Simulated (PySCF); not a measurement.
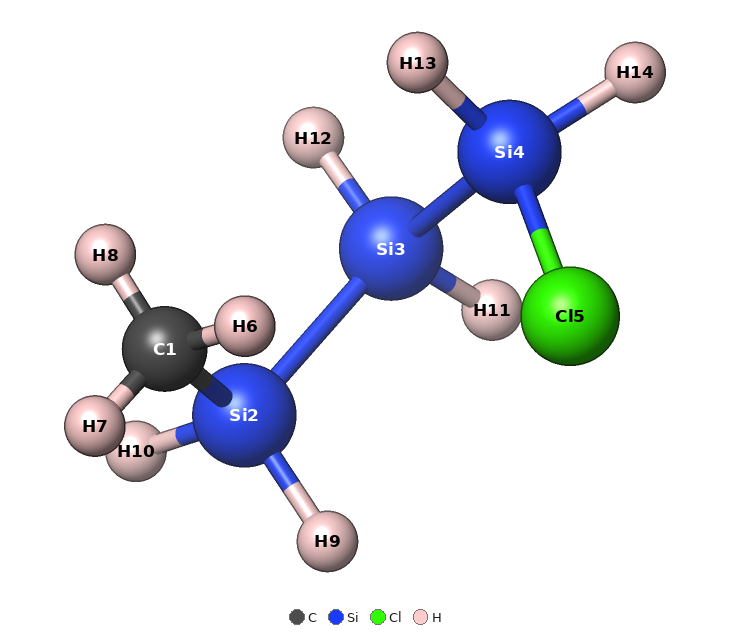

The computed structure is the end point of a PBE0-D3(BJ)/def2-SVP optimisation. No frequency run is at hand to confirm it as a minimum.

What are the angles C1–Si2–Si3, C1–Si2–H9, C1–Si2–H10, Si2–C1–H6, Si2–C1–H8, Si2–Si3–Si4, Si2–Si3–H12, Si3–Si2–H10, Si3–Si4–Cl5, Si4–Si3–H11, Cl5–Si4–H13, Cl5–Si4–H14?

```csv
angle,degrees
C1–Si2–Si3,110.1
C1–Si2–H9,110.8
C1–Si2–H10,110.8
Si2–C1–H6,110.3
Si2–C1–H8,111.2
Si2–Si3–Si4,106.0
Si2–Si3–H12,112.1
Si3–Si2–H10,109.2
Si3–Si4–Cl5,106.1
Si4–Si3–H11,109.3
Cl5–Si4–H13,107.4
Cl5–Si4–H14,107.7
```

Timing: the PBE0-D3(BJ)/def2-SVP geometry optimisation behind this (14 atoms in its input) took 73 s (wall time) on one thread of Arm Neoverse V1, with a peak memory of 0.52 GiB. The host was shared, so the time is rough.
